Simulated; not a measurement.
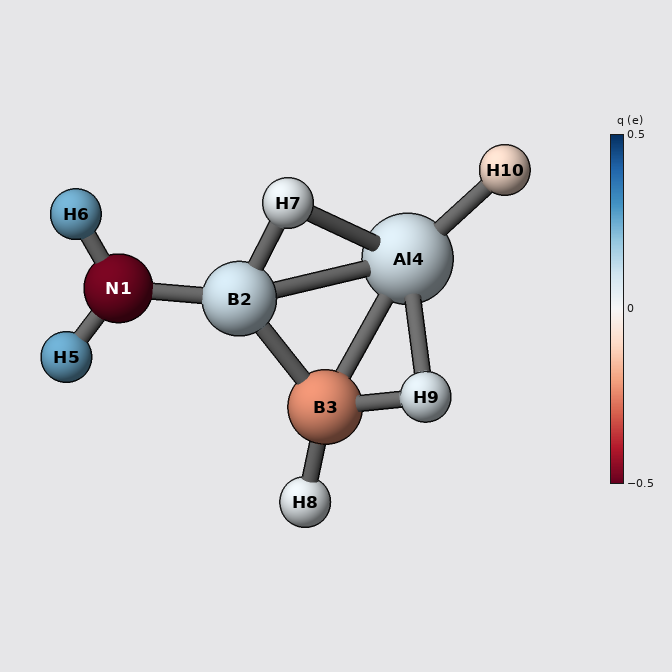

Atoms are coloured by their Mulliken charges. The geometry was computed by an optimisation with PBE0-D4/def2-TZVP. No frequency run is at hand to confirm it as a minimum. Properties computed with RKS PBE0-D4/def2-TZVP.

> Which atom carries the highest charge (most positive or least negative)?

H5 (0.25 e).

> And the lowest?

N1 (−0.47 e).

List the Mulliken charges.

```json
{"atom": "N1", "value (e)": "−0.47"}
{"atom": "B2", "value (e)": "0.09"}
{"atom": "B3", "value (e)": "−0.22"}
{"atom": "Al4", "value (e)": "0.08"}
{"atom": "H5", "value (e)": "0.25"}
{"atom": "H6", "value (e)": "0.24"}
{"atom": "H7", "value (e)": "0.03"}
{"atom": "H8", "value (e)": "0.03"}
{"atom": "H9", "value (e)": "0.06"}
{"atom": "H10", "value (e)": "−0.08"}
```

Mulliken values depend strongly on the basis set and can even reverse the polarity of a bond.

Timing: the PBE0-D4/def2-TZVP run behind this (10 atoms in its input) took 53 s of wall time on 2 threads of Intel Xeon Platinum 8259CL. Command: `dft run in.yaml --threads 2 --pin off --events-out ev --progress --plain --max-ram 4352MiB`. The host was shared, and the program was a development build.
